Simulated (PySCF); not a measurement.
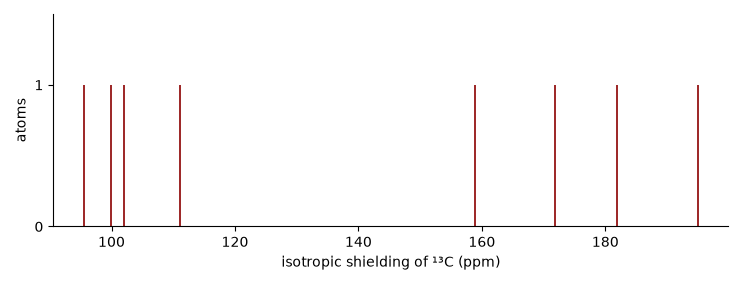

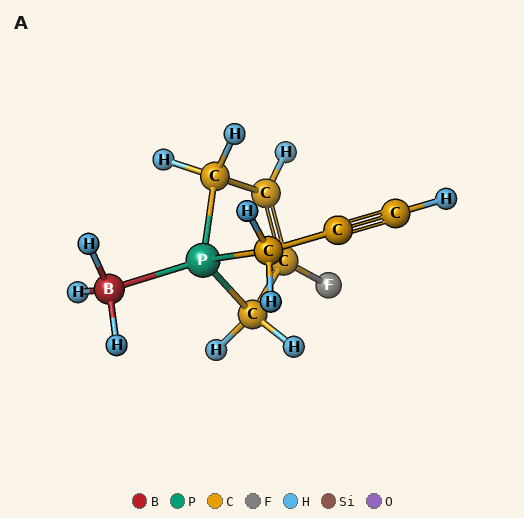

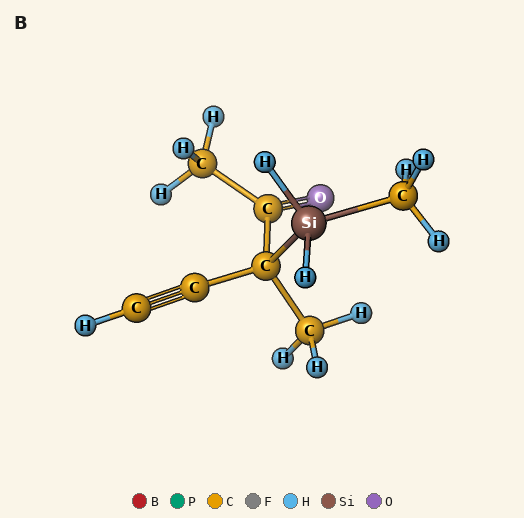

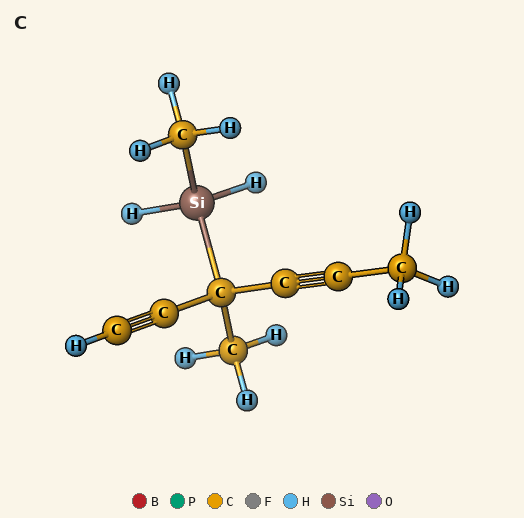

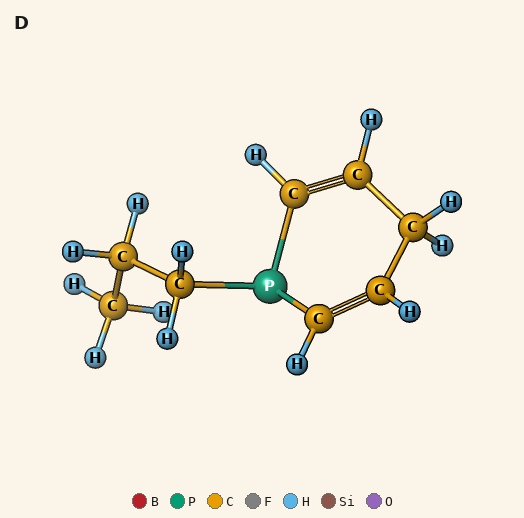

The sticks are computed shieldings of one of the molecules, for one fixed geometry (GFN2-xTB) with near-equal lines merged to their mean. Low shielding means a high chemical shift. Method: GIAO PBE0/pcSseg-1 NMR shielding, non-relativistic, gas phase (PySCF 2.14.0).

> Which molecule gives this pattern?

C, `C#C[C@](C)(C#CC)[SiH2]C`. Its 8 C atoms give lines at 95.5, 100.0, 102.0, 111.0, 158.9, 171.9, 181.9, 195.0 ppm.

The geometry is semi-empirical. Around B, P, Si such bond lengths and angles can be off by a tenth of an ångström or more and by several degrees, and values that hang on the shape move with them.

Run times: 4 timed runs behind this (PBE0/pcSseg-1 NMR shielding; inputs of 21 to 22 atoms) took 46 to 94 s of wall time each, on one thread of Arm Neoverse N1 or Arm Neoverse V2. The hosts were shared with other jobs, which can slow a run.
